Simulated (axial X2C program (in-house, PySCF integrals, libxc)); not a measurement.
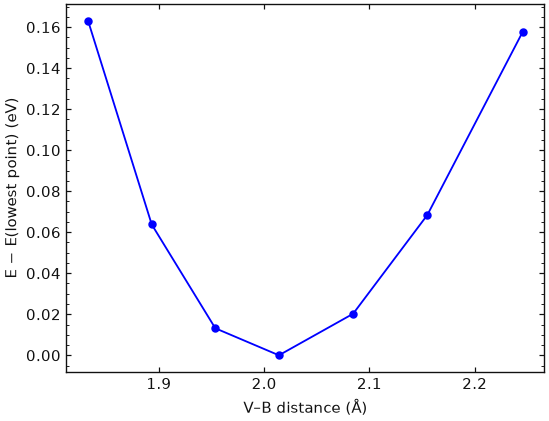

Fig. 1: Energy at 7 bond lengths, for one set of occupations held fixed; the line joins the points. A polynomial of degree 5 through 7 points gives rₑ = 2.009 Å, ωₑ = 489.4 cm⁻¹, ωₑxₑ = 4.1 cm⁻¹ and Bₑ = 0.4614 cm⁻¹. The minimum lies 2.13 eV below V + B⁻, each computed as one determinant at the same level.

**Run report: VB⁻, relativistic diatomic calculation**

- system: VB⁻, single determinant with M_S = 3/2 and |Λ| = 1 (not the lowest found).
- method: PBE0, spin-free X2C-1e, V dyall-acv3z, B dyall-av3z (cores contracted) (axial X2C program (in-house, PySCF integrals, libxc))

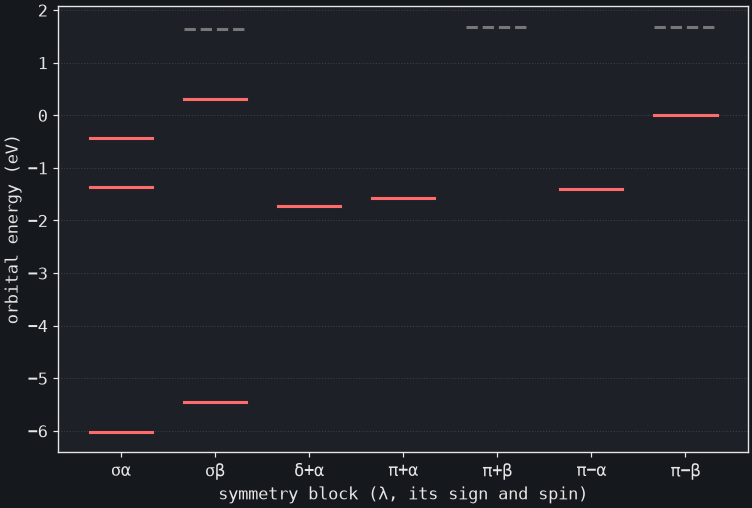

Fig. 2: Orbital energies near the frontier at 2.01 Å, filled (solid) and empty (dashed); a label such as π−α means λ = −1 and α spin. The highest filled orbital (σβ; 41 % V s, 28 % V p) lies at 0.31 eV, the lowest empty one (σβ; 87 % V p, 8 % V s) at 1.64 eV. A filled level above zero is held only by the finite basis .

Input and output of the run follow.

### Input file
```
{"zs": [23, 5], "q": -1, "bas": ["dyall-acv3z", "dyall-av3z"], "levels": ["PBE0", "HF", "LDA"], "cc": true, "r0": 2.19, "thr": -2.0, "nmax": 90, "npts": 10, "nst": 2, "ntry": 6}
```

The line is the task of a batch: nuclear charges, charge, bases, the levels to run, a first guess of the distance and further settings. This report covers PBE0 without spin-orbit coupling. The log is that of the reference distance 2.014 Å, started from orbitals converged before.

Launched within a batch (the task file carries these settings):
```bash
python <driver script> task.json out
```

### Log
```
spin-free X2C-1e  PBE0
basis functions 183  fitting functions 998  grid points 5076
iter        total energy     max residual
   1       -973.729850058     7.82e-05
   2       -973.729850150     4.93e-05
   3       -973.729850282     2.78e-05
   4       -973.729850314     1.87e-05
   5       -973.729850329     1.64e-05
   6       -973.729850334     7.25e-06
converged
one-electron -1400.81883861  Coulomb 446.35973870  exact exchange -12.10126694  xc functional -37.38565988  nuclear repulsion 30.21617639
```

### The points of the curve

| R (Å) | E (hartree) | dipole (D; origin at the first atom, positive when the second is positive) | highest filled (eV) | lowest empty (eV) |
| --- | --- | --- | --- | --- |
| 1.833 | −973.723856 | −0.76 | 0.42 | 1.63 |
| 1.893 | −973.727507 | −1.21 | 0.38 | 1.64 |
| 1.954 | −973.729366 | −1.62 | 0.34 | 1.64 |
| 2.014 | −973.729850 | −2.00 | 0.31 | 1.64 |
| 2.084 | −973.729106 | −2.38 | 0.27 | 1.64 |
| 2.155 | −973.727337 | −2.72 | 0.25 | 1.64 |
| 2.246 | −973.724055 | −3.11 | 0.22 | 1.64 |

### Results in brief

- outcome: converged; a filled level lies above zero
- bond length rₑ: 2.009 Å
- ωₑ: 489.4 cm⁻¹
- energy at the minimum: −973.72985 hartree
- depth below the fragments: 2.13 eV
- largest ⟨S²⟩ along the curve: 4.62
- hardware: 1 thread of Intel Xeon @ 2.60GHz (Ice Lake), 24 GiB of memory available, shared host
- wall time: 13 s
- peak memory: 0.56 GiB

### Notes

The highest filled level (PBE0, up to 0.42 eV) lies above zero. That is common for anions, where the functional's self-interaction leaves the outer electrons unbound; only the finite basis holds them, so such levels depend on it. ⟨S²⟩ reaches 4.62 where a pure state of this multiplicity has 3.75, so the determinant is spin-contaminated. To bear in mind: 7 of the 10 points asked for were kept.
